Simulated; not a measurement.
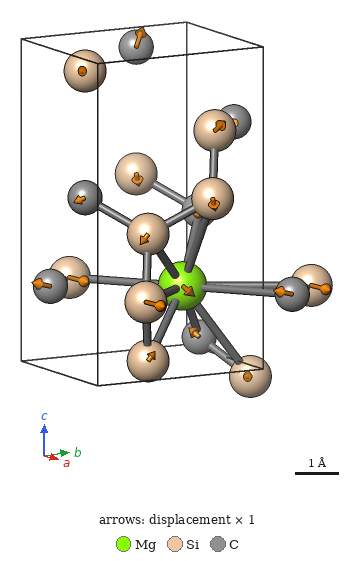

This is a relaxation of a crystal of MgSi₆C₆ (a generated structure, set up in P1) (coarse preliminary run). The starting structure is drawn; orange arrows show the displacements (the part carried along by the change of the cell is left out), at their true length.

The picture is a ball-and-stick view of the cell of the calculation, reduced to other axes, seen slightly off an axis. Lengths and directions refer to the drawn axes.

Computed with DFT PBE, scalar-relativistic, plane waves, PAW. Set-up: plane-wave cutoff 420 eV; k-point mesh 4 × 4 × 2; occupations gaussian; smearing width 0.1 eV; no spin polarisation; cell and atoms relaxed; force threshold 0.04 eV/Å; at most 70 steps.

Question: What happened in the run?

Answer: The atom that moves furthest relative to the cell is a Si atom (1.16 Å along +a). By element the largest moves are Si 1.16 Å, C 0.69 Å, Mg 0.42 Å. The volume changes by +9.7 %, with a 5.056 → 5.133 Å (+1.5 %), b 5.056 → 6.036 Å (+19.4 %), c 7.697 → 7.212 Å (−6.3 %), α 90.0° → 82.7°, β 90.0° → 91.6°, γ 108.2° → 112.2°. Near-neighbour distances that change, for instance: Mg–Si 3.219 → 4.716 Å, Si–Si 3.031 → 4.167 Å, Si–Si 3.027 → 4.035 Å, C–Si 3.027 → 2.144 Å. Bond angles that change, for instance: Mg–Si–C 73.8° → 136.6°, Si–Si–Si 119.6° → 59.8°, Si–C–C 119.6° → 79.6°. The space group stays P1 (No. 1). Over 29 accepted moves (31 points after the start) the energy falls by 23.076 eV per cell of the calculation. Largest force component: 14 eV/Å at the start, 0.023 eV/Å at the end. Pressure: 42.30 GPa at the start and 0.04 GPa at the end. The SCF was repeated twice at an unchanged geometry on a basis and grid sized afresh for the cell, which shifted the energy by 0.120 eV per cell of the calculation at most. Cost: 6.8 min on 1 thread of Arm Neoverse V2, with other jobs on the host, peak memory 0.45 GiB.

Limits of the set-up: the k-point mesh may be coarse for a cell with partly filled bands.
